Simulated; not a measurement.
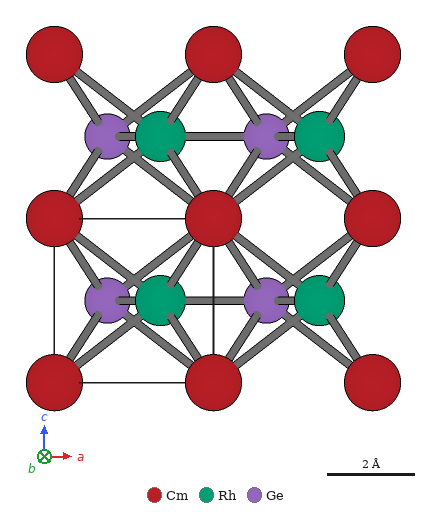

This is the input geometry for a relaxation of a crystal of CmGeRh (built on the BaPtSb type) (coarse preliminary run). The picture is a ball-and-stick view of the cell of the calculation, repeated 2 × 1 × 2 with one cell outlined, seen along the b axis.

Case: volume 19.547 Å^3/atom.

These are results of DFT PBEsol, scalar-relativistic, plane waves, PAW, not measurements.

Input file:
```yaml
crystal:
  lattice:
    - [4.2319681085, 0.0, 0.0]
    - [-2.1159840543, 3.66499189, 0.0]
    - [0.0, 0.0, 3.7808495058]
  atoms:
    - { symbol: Cm, position: [0.0, 0.0, 0.0], spin: 7.34 }
    - { symbol: Rh, position: [0.6666666667, 0.3333333333, 0.5] }
    - { symbol: Ge, position: [0.3333333333, 0.6666666667, 0.5] }
basis:
  ecutwfc: 420
  ecutrho_ratio: 4
kpoints:
  mp_grid: { grid: [6, 6, 4] }
hamiltonian:
  xc: pbesol
scf:
  occupations: { method: gaussian, width: 0.05 }
output:
  forces: true
  stress: true
  eigenvalues: true
  populations: true
magnetization:
  spin_polarized: true
relax:
  f_tol: 0.04
  max_steps: 40
  cell: { stress_tol: 0.4, fix: [volume] }
```

**What does the optimiser find from here?**

The atoms keep their places relative to the cell (all moves are under 0.005 Å). The drawn cell changes at constant volume: a = b 4.232 → 4.272 Å (+1.0 %), c 3.781 → 3.710 Å (−1.9 %). Among the contacts that change: Rh2–Ge3 2.443 → 2.467 Å. The space group stays P-6m2 (No. 187). The energy falls by 2.2 meV per atom in 2 accepted moves (3 points after the start). All forces vanish by symmetry, so only the cell relaxes. Pressure: 1.22 GPa at the start and 0.25 GPa at the end. The SCF was repeated once at an unchanged geometry on a basis and grid sized afresh for the cell, which shifted the energy by less than 0.05 meV per atom at most. The run may lie on a higher electronic state than the lowest, so the end point isn't shown to be the ground-state structure. The run took of the order of 110 core-seconds on a shared host.

Final geometry:

```
CELL_PARAMETERS angstrom
4.27242 0.00000 0.00000
-2.13621 3.70002 0.00000
0.00000 0.00000 3.70959
ATOMIC_POSITIONS crystal
Cm 0.00000 0.00000 0.00000
Rh 0.66667 0.33333 0.50000
Ge 0.33333 0.66667 0.50000
```

After the run, drawn alike:

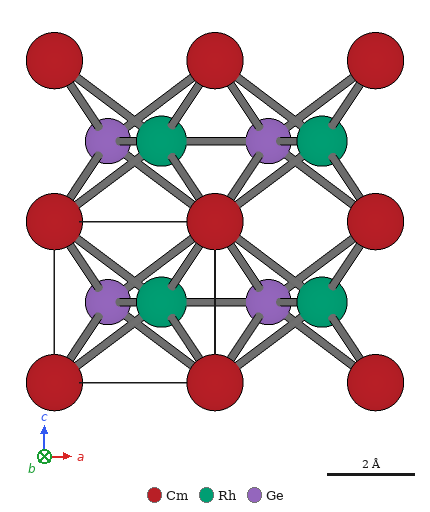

Limits of the set-up: the k-point mesh may be coarse for a cell with partly filled bands.
